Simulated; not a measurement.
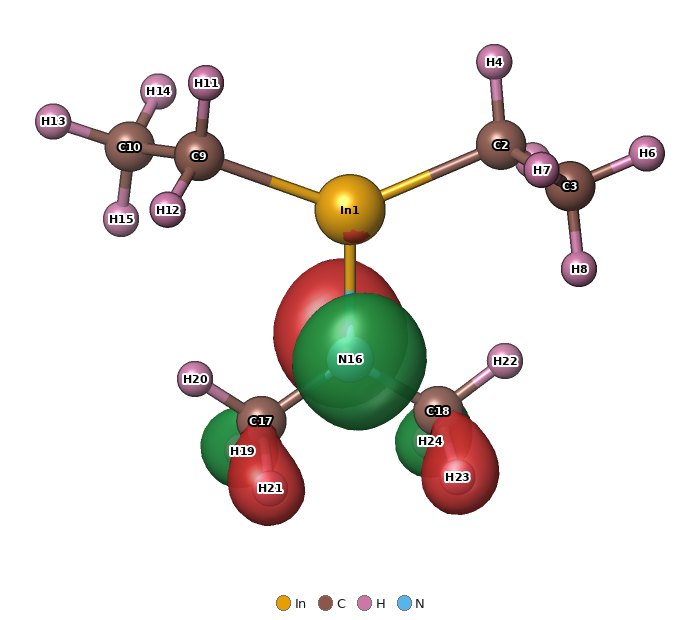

Figure 1: C₆H₁₆InN. One frontier orbital at ±0.15 Å⁻³ᐟ² (green and red are the two phases), seen at an oblique angle.

Geometry: PBE0-D4/def2-SVP; core potentials replace the inner electrons of In.

Method: RKS PBE0-D4/def2-TZVP.

```csv
atom,x (Å),y (Å),z (Å)
In,0.3450,0.5555,-0.0081
C,2.4849,0.1913,-0.1627
C,3.0903,-0.4274,1.0944
H,2.9832,1.1418,-0.4117
H,2.6296,-0.4733,-1.0312
H,4.1697,-0.6262,0.9740
H,2.9847,0.2300,1.9733
H,2.6148,-1.3872,1.3546
C,-0.9333,2.3116,0.1272
C,-1.7750,2.5537,-1.1221
H,-0.3010,3.1854,0.3501
H,-1.5796,2.1618,1.0082
H,-2.4341,3.4322,-1.0080
H,-1.1527,2.7376,-2.0129
H,-2.4243,1.6952,-1.3580
N,-0.7375,-1.1915,0.0161
C,-2.1596,-1.2387,0.1936
C,-0.1490,-2.4893,-0.1434
H,-2.6820,-1.7022,-0.6718
H,-2.5794,-0.2283,0.3227
H,-2.4563,-1.8312,1.0864
H,0.9411,-2.4185,-0.2872
H,-0.3210,-3.1462,0.7372
H,-0.5585,-3.0361,-1.0207
```

Question: Which orbital is it: HOMO or LUMO?

Answer: The HOMO, at −5.55 eV. By Hirshfeld shares it lies mainly on N16 (about 55 %), In1 (about 10 %), C18 (about 10 %) and C17 (about 10 %).

Run time: the PBE0-D4/def2-TZVP single point behind this (24 atoms in its input) took 6.5 s of wall time on 4 threads of Intel Xeon 6975P-C. Launch command: `dft run in.yaml --threads 4 --pin off --events-out ev --progress --plain --max-ram 6963MiB`. The host was shared, so the time is rough. The program was a development build.
